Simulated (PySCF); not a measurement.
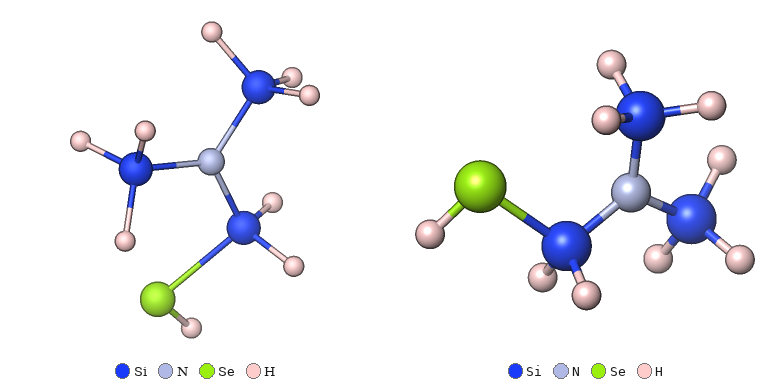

Both panels show the same species.

The computed structure is the end point of a GFN2-xTB optimisation. No frequency run is at hand to confirm it as a minimum.

What is the molecular formula?

Answer. H9NSeSi3, 14 atoms: 9 hydrogen, 1 nitrogen, 1 selenium and 3 silicon.

Write the SMILES.

Answer. [SiH3]N([SiH3])[SiH2][SeH]

Describe its rings.

Answer. It has no ring.

More results for the same structure follow; atom numbers are the same in all pictures, views and colours differ.

### Shape

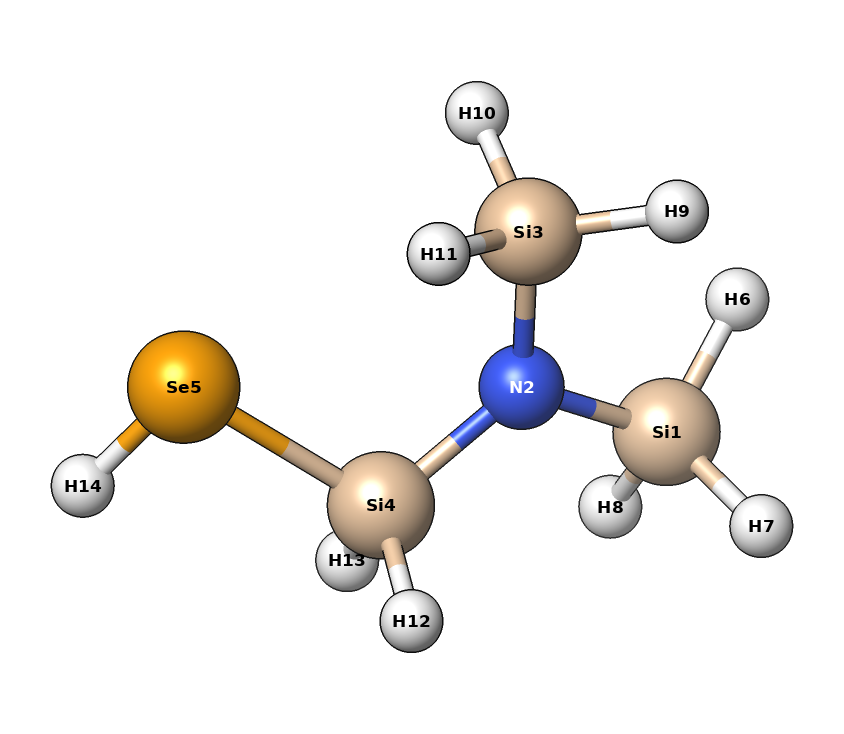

No frequency run is at hand to confirm it as a minimum.

Give the bond lengths.

```csv
bond,length (Å),order
Si1–N2,1.747,single
Si1–H6,1.458,single
Si1–H7,1.464,single
Si1–H8,1.461,single
N2–Si3,1.754,single
N2–Si4,1.726,single
Si3–H9,1.461,single
Si3–H10,1.464,single
Si3–H11,1.463,single
Si4–Se5,2.276,single
Si4–H12,1.465,single
Si4–H13,1.460,single
Se5–H14,1.437,single
```

### NMR shielding

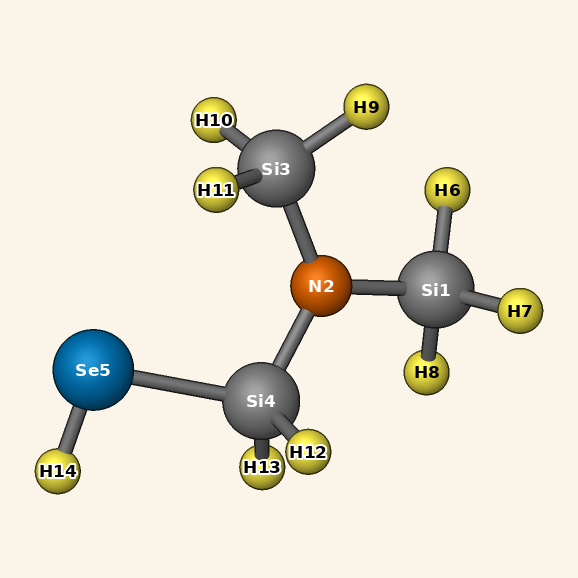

No frequency run is at hand to confirm it as a minimum. Properties computed with GIAO PBE0/pcSseg-1 NMR shielding, non-relativistic, gas phase (PySCF 2.14.0). Principal shieldings σ11 ≤ σ22 ≤ σ33, span Ω = σ33 − σ11, skew κ = 3(σiso − σ22)/Ω.

Which Si atom has the most anisotropic shielding?

Answer. Si1, with a span of 117 ppm.

Give the shielding tensors of the Si atoms.

```
atom    σ11    σ22    σ33   σiso      Ω     κ
 Si1  348.8  371.3  465.6  395.2  116.8  0.61
 Si3  369.6  376.1  456.5  400.7   86.9  0.85
 Si4  320.7  355.9  423.3  366.6  102.7  0.31
```

Shieldings and span in ppm.

### Electronic properties

No frequency run is at hand to confirm it as a minimum. Level of theory: PBE0/def2-SVPD, gas phase (PySCF 2.14.0). Excitations: vertical, linear response.

What does the calculation give?

- dipole moment: 1.05 D
- HOMO energy (Kohn–Sham orbital): −6.96 eV
- LUMO energy (Kohn–Sham orbital): −0.57 eV
- HOMO–LUMO gap: 6.39 eV
- mean static polarisability: 112.9 bohr³
- lowest vertical singlet excitation: 5.14 eV
- its oscillator strength: 0.001
- brightest of the 6 lowest singlets: 5.56 eV
- its oscillator strength: 0.03

### Charges

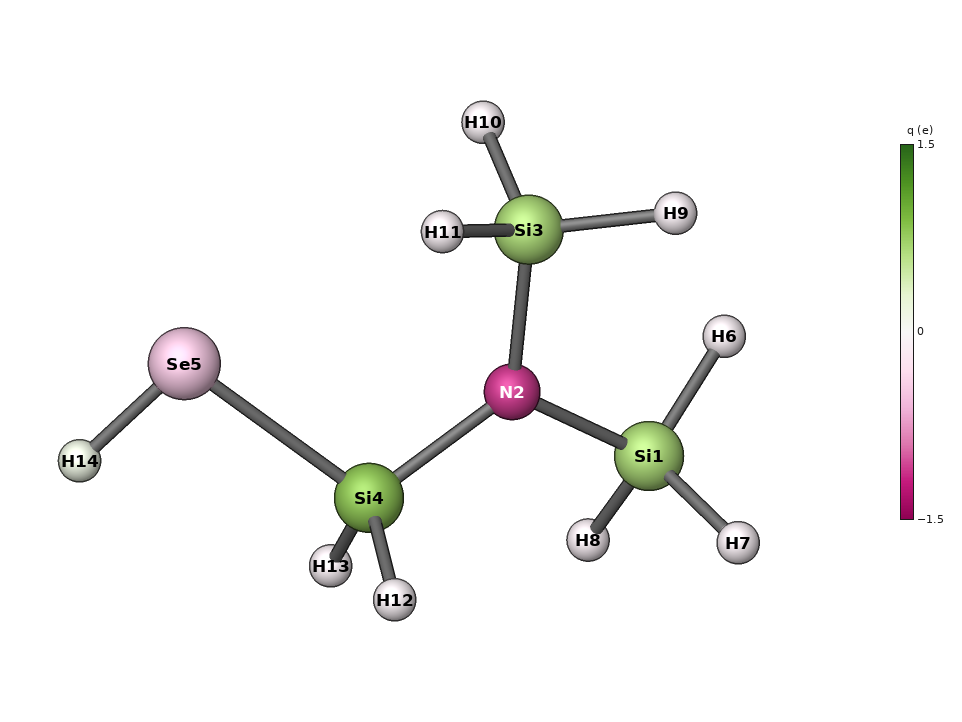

Atoms are coloured by their Mulliken charges. No frequency run is at hand to confirm it as a minimum. Method: PBE0/pcSseg-1, gas phase (PySCF 2.14.0).

Which atom carries the highest charge (most positive or least negative)?

Answer. Si4 (0.79 e).

And the lowest?

Answer. N2 (−1.09 e).

List the Mulliken charges.

```tsv
atom	value (e)
Si1	0.65
N2	−1.09
Si3	0.65
Si4	0.79
Se5	−0.45
H6	−0.09
H7	−0.08
H8	−0.09
H9	−0.09
H10	−0.07
H11	−0.09
H12	−0.08
H13	−0.08
H14	0.13
```

Mulliken values depend strongly on the basis set and can even reverse the polarity of a bond. The geometry is semi-empirical. Around Se, Si such bond lengths and angles can be off by a tenth of an ångström or more and by several degrees, and values that hang on the shape move with them.

Wall time of the runs with 14 atoms in the input: PBE0/pcSseg-1 NMR shielding, 12 s; TDDFT PBE0/def2-SVPD, 13 s. They ran on one thread of AMD EPYC 9R45. Each time covers all that its run computed. The hosts were shared with other jobs.
